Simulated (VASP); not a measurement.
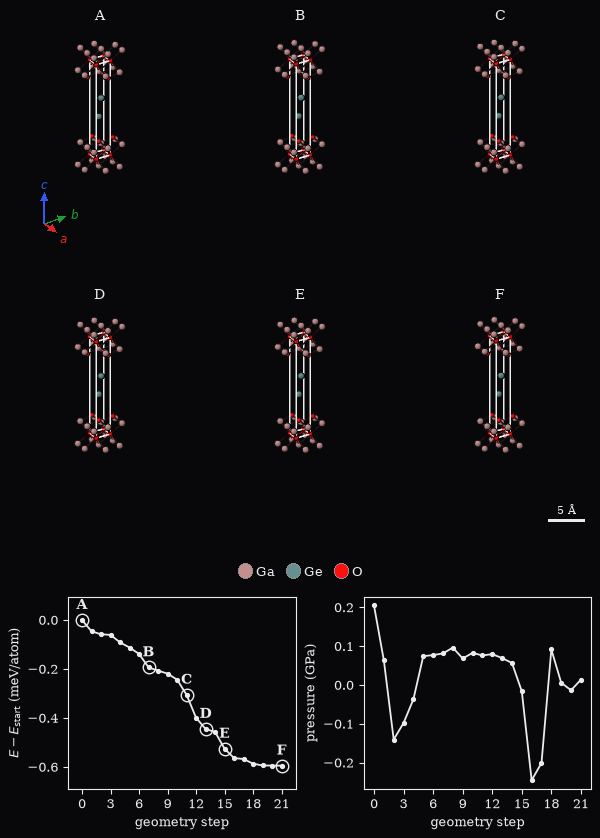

Frames of a relaxation of solid Ga$_{2}$Ge$_{2}$O$_{3}$ (a generated structure, set up in P-3m1), marked on the history of the run. The picture is a ball-and-stick view of the cell of the calculation, seen slightly off an axis.

The run lets cell and atoms move.

Theory: Kohn-Sham DFT of a periodic cell, PBE, VASP PAW PBE potentials, recommended in VASP 6.6.1.

Input file:
```
SYSTEM = Ga2Ge2O3
PREC     = Accurate       ! precision mode
ENCUT    = 520            ! plane-wave cutoff, eV
EDIFF    = 1E-7           ! SCF threshold, eV
ISMEAR   = 0              ! smearing method
SIGMA    = 0.1            ! smearing width, eV
LREAL    = .FALSE.        ! projectors in reciprocal space
LASPH    = .TRUE.         ! aspherical terms in the spheres
NELM     = 120            ! most SCF steps
ALGO     = Normal         ! electronic algorithm
ISIF     = 3              ! what is computed and relaxed
LWAVE    = .FALSE.        ! write WAVECAR
LCHARG   = .FALSE.        ! write CHGCAR
GGA      = PE             ! functional
IBRION   = 2              ! ionic algorithm
NSW      = 60             ! ionic steps
EDIFFG   = -0.005         ! ionic threshold
POTIM    = 0.3            ! step
KPAR     = 4
```

Launched with:
```bash
cat potpaw_PBE.64/Ga_d/POTCAR potpaw_PBE.64/Ge_d/POTCAR potpaw_PBE.64/O/POTCAR > POTCAR
mpirun -np 4 vasp_std > vasp.out
```

### Describe the path.

The energy falls by 0.6 meV per atom in 21 geometry steps. The largest force component goes from 0.0075 to 0.0014 eV/Å. Pressure: 0.20 GPa at the start and 0.01 GPa at the end. The largest moves relative to the cell, 0.062 Å, are those of O atoms. Largest moves by element: O 0.062 Å, Ga 0.040 Å, Ge 0.036 Å. The volume changes by +2.9 %, with a = b unchanged at 3.018 Å, c 13.862 → 14.272 Å (+3.0 %). The space group stays P-3m1 (No. 164). From step 0 to 7: volume +0.6 %, energy −0.2 meV per atom. From step 7 to 11: volume +0.5 %, energy −0.1 meV per atom. From step 11 to 13: O atoms move most (0.03 Å), volume +1.3 %, energy −0.1 meV per atom. From step 13 to 15: energy −0.1 meV per atom. From step 15 to 21: O atoms move most (0.02 Å), volume +0.5 %, energy −0.1 meV per atom.

| step | E − E(0), meV/atom | largest force component, eV/Å | pressure, GPa | volume, Å³/atom |
| --- | --- | --- | --- | --- |
| 0 | 0.00 | 0.0075 | 0.20 | 15.623 |
| 1 | -0.05 | 0.0177 | 0.06 | 15.651 |
| 2 | -0.06 | 0.0337 | -0.14 | 15.688 |
| 3 | -0.06 | 0.0281 | -0.10 | 15.679 |
| 4 | -0.09 | 0.0276 | -0.04 | 15.681 |
| 5 | -0.11 | 0.0472 | 0.07 | 15.685 |
| 6 | -0.14 | 0.0348 | 0.08 | 15.693 |
| 7 | -0.19 | 0.0521 | 0.08 | 15.719 |
| 8 | -0.21 | 0.1002 | 0.10 | 15.770 |
| 9 | -0.22 | 0.0813 | 0.07 | 15.750 |
| 10 | -0.24 | 0.0775 | 0.08 | 15.761 |
| 11 | -0.31 | 0.0664 | 0.08 | 15.794 |
| 12 | -0.40 | 0.0468 | 0.08 | 15.860 |
| 13 | -0.44 | 0.0817 | 0.07 | 15.993 |
| 14 | -0.46 | 0.0713 | 0.06 | 15.954 |
| 15 | -0.53 | 0.0498 | -0.02 | 16.000 |
| 16 | -0.56 | 0.0162 | -0.25 | 16.118 |
| 17 | -0.57 | 0.0182 | -0.20 | 16.092 |
| 18 | -0.59 | 0.0133 | 0.09 | 16.078 |
| 19 | -0.59 | 0.0109 | 0.01 | 16.083 |
| 20 | -0.59 | 0.0069 | -0.01 | 16.084 |
| 21 | -0.59 | 0.0014 | 0.01 | 16.083 |

Limits of the set-up: without a dispersion correction the spacing of layers or molecules that only dispersion holds together is unreliable.

Timing: the PBE cell relaxation behind this (7 atoms in its input) needed 13 min of wall time on 4 MPI ranks of Intel Xeon 6975P-C (Granite Rapids). The host was shared with other jobs, which can slow a run.
